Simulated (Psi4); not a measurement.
Geometry relaxation of CH₅Si (part 1 of 2)

System: CH₅Si, multiplicity 2.
Method: B3LYP/cc-pVDZ, UKS (Psi4 1.11).

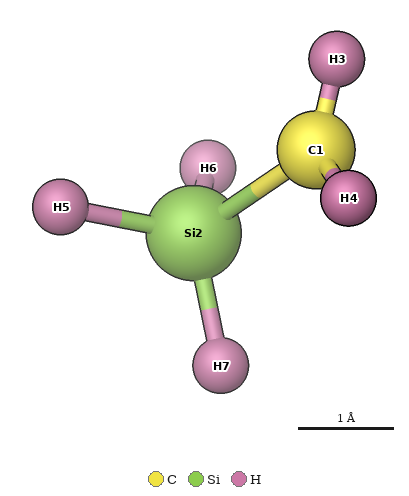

**Figure 1.** The starting structure (ball-and-stick view, seen at an oblique angle; atoms are numbered from 1 in the order of the input).

Key numbers

- outcome: converged
- total energy: −330.554153 hartree
- basis functions: 57
- ⟨S²⟩: 0.754
- dipole moment: 0.64 D
- hardware: 1 thread of Intel Xeon (Granite Rapids), 192 GiB of memory available, shared host
- wall time: 82 s
- peak memory: 0.77 GiB

Input (run_ase.py)
```python
import numpy as np
from ase.calculators.psi4 import Psi4
from ase.io import read
from ase.optimize import LBFGS

atoms = read('ch5si.sdf')
calc = Psi4(atoms=atoms, method='b3lyp', basis='cc-pVDZ', memory='1600MB', num_threads=1, charge=0, multiplicity=2, label='psi4-calc', reference='uks')
atoms.calc = calc

opt = LBFGS(atoms)
done = opt.run(fmax=0.05, steps=40)
print('converged:', done)
for s, p in zip(atoms.symbols, atoms.positions):
    print(f'{s:2s} {p[0]:12.6f} {p[1]:12.6f} {p[2]:12.6f}')
```

File ch5si.sdf
```

     RDKit          3D

  7  6  0  0  0  0  0  0  0  0999 V2000
   -0.2180   -1.1154    0.1206 C   0  0  0  0  0  3  0  0  0  0  0  0
    0.1851    0.7755   -0.0284 Si  0  0  0  0  0  4  0  0  0  0  0  0
   -1.1099   -1.5030    0.2354 H   0  0  0  0  0  0  0  0  0  0  0  0
    0.5407   -1.8867   -0.2343 H   0  0  0  0  0  0  0  0  0  0  0  0
   -0.1313    1.1889   -1.4883 H   0  0  0  0  0  0  0  0  0  0  0  0
   -0.7575    1.4299    0.9150 H   0  0  0  0  0  0  0  0  0  0  0  0
    1.5742    0.9315    0.2374 H   0  0  0  0  0  0  0  0  0  0  0  0
  2  1  1  0
  3  1  1  0
  4  1  1  0
  5  2  1  0
  6  2  1  0
  7  2  1  0
M  RAD  1   1   2
M  END
$$$$
```

Run as:
```bash
python run_ase.py
```

Output
```
gradient() will perform analytic gradient computation.

   => Loading Basis Set <=

    Name: CC-PVDZ
    Role: ORBITAL
    Keyword: BASIS

         ---------------------------------------------------------
                                   SCF
                              UKS Reference
                        1 Threads,   1525 MiB Core
         ---------------------------------------------------------

  ==> Geometry <==

    Molecular point group: c1
    Full point group: C1

    Geometry (in Angstrom), charge = 0, multiplicity = 2:

       Center              X                  Y                   Z               Mass
    ------------   -----------------  -----------------  -----------------  -----------------
         C           -0.238646150149    -1.265843263749     0.070083887894    12.000000000000
         SI           0.106327389782     0.559329577427    -0.027666349248    27.976926534650
         H           -1.228927853469    -1.668817455568     0.310206159817     1.007825032230
         H            0.516828626167    -2.019742460501    -0.176751141472     1.007825032230
         H           -0.172994999116     1.074466981243    -1.410489826771     1.007825032230
         H           -0.768301777696     1.314761922743     0.924507223142     1.007825032230
         H            1.543297755691     0.844685298113     0.286060458348     1.007825032230

  Running in c1 symmetry.

  Rotational constants: A =      2.19778  B =      0.39414  C =      0.37836 [cm^-1]
  Rotational constants: A =  65887.90630  B =  11815.88758  C =  11343.00416 [MHz]
  Nuclear repulsion =   55.495235942281191

  Charge       = 0
  Multiplicity = 2
  Electrons    = 25
  Nalpha       = 13
  Nbeta        = 12

  ==> Algorithm <==

  SCF Algorithm Type is DF.
  DIIS enabled.
  MOM disabled.
  Fractional occupation disabled.
  Guess Type is SAD.
  Energy threshold   = 1.00e-08
  Density threshold  = 1.00e-08
  Integral threshold = 1.00e-12

  ==> Primary Basis <==

  Basis Set: CC-PVDZ
    Blend: CC-PVDZ
    Number of shells: 29
    Number of basis functions: 57
    Number of Cartesian functions: 59
    Spherical Harmonics?: true
    Max angular momentum: 2

  ==> DFT Potential <==

   => LibXC <=

    Version 7.1.2

   => Composite Functional: B3LYP <=

    B3LYP Hyb-GGA Exchange-Correlation Functional

    Deriv               =              1
    GGA                 =           TRUE
    Meta                =          FALSE

    Exchange Hybrid     =           TRUE
    MP2 Hybrid          =          FALSE

   => Exchange Functionals <=

    0.0800   Slater exchange
    0.7200         Becke 88

   => Exact (HF) Exchange <=

    0.2000               HF

   => Correlation Functionals <=

    0.1900   Vosko, Wilk & Nusair (VWN5_RPA)
    0.8100   Lee, Yang & Parr

   => LibXC Density Thresholds  <==

    XC_HYB_GGA_XC_B3LYP:  1.00E-15

   => Molecular Quadrature <=

    Radial Scheme          =       TREUTLER
    Pruning Scheme         =           NONE
    Nuclear Scheme         =       TREUTLER

    Blocking Scheme        =         OCTREE
    BS radius alpha        =              1
    Pruning alpha          =              1
    Radial Points          =             75
    Spherical Points       =            302
    Total Points           =         152178
    Total Blocks           =           1190
    Max Points             =            256
    Max Functions          =             57
    Weights Tolerance      =       1.00E-15

   => Loading Basis Set <=

    Name: (CC-PVDZ AUX)
    Role: JKFIT
    Keyword: DF_BASIS_SCF

  ==> Integral Setup <==

  DFHelper Memory: AOs need 0.008 GiB; user supplied 0.880 GiB.
  SCF_SUBTYPE=INCORE selected. In-core MEM_DF algorithm will be used.
  Using in-core AOs.

  ==> MemDFJK: Density-Fitted J/K Matrices <==

    J tasked:                   Yes
    K tasked:                   Yes
    wK tasked:                   No
    Memory [MiB]:               901
    Algorithm:                 Core
    Schwarz Cutoff:           1E-12
    Mask sparsity (%):       0.0000
    Fitting Condition:        1E-10

   => Auxiliary Basis Set <=

  Basis Set: (CC-PVDZ AUX)
    Blend: CC-PVDZ-JKFIT
    Number of shells: 105
    Number of basis functions: 297
    Number of Cartesian functions: 336
    Spherical Harmonics?: true
    Max angular momentum: 3

  Cached 100.0% of DFT collocation blocks in 0.238 [GiB].

  Minimum eigenvalue in the overlap matrix is 9.6286943328E-03.
  Reciprocal condition number of the overlap matrix is 2.2077502209E-03.
    Using symmetric orthogonalization.

  ==> Pre-Iterations <==

  SCF Guess: Superposition of Atomic Densities via on-the-fly atomic UHF (no occupation information).

   -------------------------
    Irrep   Nso     Nmo
   -------------------------
     A         57      57
   -------------------------
    Total      57      57
   -------------------------

  ==> Iterations <==

                           Total Energy        Delta E     RMS |[F,P]|

   @DF-UKS iter SAD:  -329.99607413642804   -3.29996e+02   0.00000e+00
   @DF-UKS iter   1:  -330.40530920919696   -4.09235e-01   8.56803e-03 ADIIS/DIIS
   @DF-UKS iter   2:  -330.35360411559736    5.17051e-02   9.68112e-03 ADIIS/DIIS
   @DF-UKS iter   3:  -330.55296204291562   -1.99358e-01   6.31157e-04 ADIIS/DIIS
   @DF-UKS iter   4:  -330.55397981448988   -1.01777e-03   2.45002e-04 ADIIS/DIIS
   @DF-UKS iter   5:  -330.55414450080372   -1.64686e-04   4.73628e-05 DIIS
   @DF-UKS iter   6:  -330.55415203743502   -7.53663e-06   1.37816e-05 DIIS
   @DF-UKS iter   7:  -330.55415300098173   -9.63547e-07   2.85589e-06 DIIS
   @DF-UKS iter   8:  -330.55415304301545   -4.20337e-08   5.63015e-07 DIIS
   @DF-UKS iter   9:  -330.55415304436195   -1.34651e-09   1.17821e-07 DIIS
   @DF-UKS iter  10:  -330.55415304441379   -5.18412e-11   3.17782e-08 DIIS
   @DF-UKS iter  11:  -330.55415304441709   -3.29692e-12   8.78416e-09 DIIS
  Energy and wave function converged.

  ==> Post-Iterations <==

   Electrons on quadrature grid:
      Nalpha   =   13.0000010426 ; deviation = 1.043e-06
      Nbeta    =   11.9999995708 ; deviation = -4.292e-07
      Ntotal   =   25.0000006133 ; deviation = 6.133e-07

   @Spin Contamination Metric:   3.826110788E-03
   @S^2 Expected:                7.500000000E-01
   @S^2 Observed:                7.538261108E-01
   @S   Expected:                5.000000000E-01
   @S   Observed:                5.000000000E-01

    Orbital Energies [Eh]
    ---------------------

    Alpha Occupied:

       1A    -66.139138     2A    -10.202174     3A     -5.285922
       4A     -3.644337     5A     -3.644166     6A     -3.644058
       7A     -0.689665     8A     -0.524960     9A     -0.427629
      10A     -0.355319    11A     -0.353005    12A     -0.339703
      13A     -0.238616

    Alpha Virtual:

      14A      0.037107    15A      0.058964    16A      0.075331
      17A      0.087143    18A      0.116708    19A      0.126208
      20A      0.270008    21A      0.276819    22A      0.320940
      23A      0.340044    24A      0.361341    25A      0.376846
      26A      0.429342    27A      0.440982    28A      0.457867
      29A      0.532577    30A      0.534106    31A      0.633931
      32A      0.638040    33A      0.732799    34A      0.822411
      35A      0.842186    36A      0.865385    37A      0.930097
      38A      0.985585    39A      1.144584    40A      1.235961
      41A      1.381602    42A      1.420276    43A      1.450588
      44A      1.485664    45A      1.513803    46A      1.577091
      47A      1.592285    48A      1.665975    49A      1.753164
      50A      1.801432    51A      1.825305    52A      1.852748
      53A      1.972508    54A      2.009020    55A      2.104256
      56A      2.419532    57A      2.432122

    Beta Occupied:

       1A    -66.139406     2A    -10.188916     3A     -5.286260
       4A     -3.644635     5A     -3.644584     6A     -3.644515
       7A     -0.653290     8A     -0.520031     9A     -0.418665
      10A     -0.343223    11A     -0.341863    12A     -0.337833

    Beta Virtual:

      13A     -0.089838    14A      0.042708    15A      0.059090
      16A      0.086906    17A      0.092333    18A      0.122063
      19A      0.129944    20A      0.270667    21A      0.277017
      22A      0.321012    23A      0.347007    24A      0.369134
      25A      0.385908    26A      0.438355    27A      0.447190
      28A      0.457579    29A      0.540180    30A      0.590429
      31A      0.639443    32A      0.651059    33A      0.738738
      34A      0.835380    35A      0.850788    36A      0.872560
      37A      0.955074    38A      1.013214    39A      1.175620
      40A      1.239527    41A      1.383568    42A      1.435996
      43A      1.460948    44A      1.486764    45A      1.523014
      46A      1.582491    47A      1.608135    48A      1.693256
      49A      1.775257    50A      1.817816    51A      1.836071
      52A      1.855664    53A      1.979436    54A      2.015420
      55A      2.108341    56A      2.425353    57A      2.438496

    Final Occupation by Irrep:
              A
    DOCC [    12 ]
    SOCC [     1 ]
    NA   [    13 ]
    NB   [    12 ]

  @DF-UKS Final Energy:  -330.55415304441709

   => Energetics <=

    Nuclear Repulsion Energy =             55.4952359422811909
    One-Electron Energy =                -565.2196394518238094
    Two-Electron Energy =                 201.8877775277231592
    DFT Exchange-Correlation Energy =     -22.7175270625975791
    Empirical Dispersion Energy =           0.0000000000000000
    VV10 Nonlocal Energy =                  0.0000000000000000
    Total Energy =                       -330.5541530444170348

  UHF NO Occupations:
  HONO-2 :   11  A 1.9997423
  HONO-1 :   12  A 1.9988196
  HONO-0 :   13  A 1.0000000
  LUNO+0 :   14  A 0.0011804
  LUNO+1 :   15  A 0.0002577
  LUNO+2 :   16  A 0.0002358
  LUNO+3 :   17  A 0.0002254

Computation Completed

Properties will be evaluated at   0.000000,   0.000000,   0.000000 [a0]

Properties computed using the SCF density matrix

 Multipole Moments:

 ------------------------------------------------------------------------------------
     Multipole            Electronic (a.u.)      Nuclear  (a.u.)        Total (a.u.)
 ------------------------------------------------------------------------------------

 L = 1.  Multiply by 2.5417464519 to convert [e a0] to [Debye]
 Dipole X            :          0.0525215           -0.1008957           -0.0483742
 Dipole Y            :          0.1667294           -0.4140224           -0.2472930
 Dipole Z            :          0.0652909           -0.0629141            0.0023768
 Magnitude           :                                                    0.2519911

 ------------------------------------------------------------------------------------

	total time  =          6 seconds =       0.10 minutes

         ------------------------------------------------------------
                                   SCF GRAD
         ------------------------------------------------------------

  ==> Geometry <==

    Molecular point group: c1
    Full point group: C1

    Geometry (in Angstrom), charge = 0, multiplicity = 2:
```
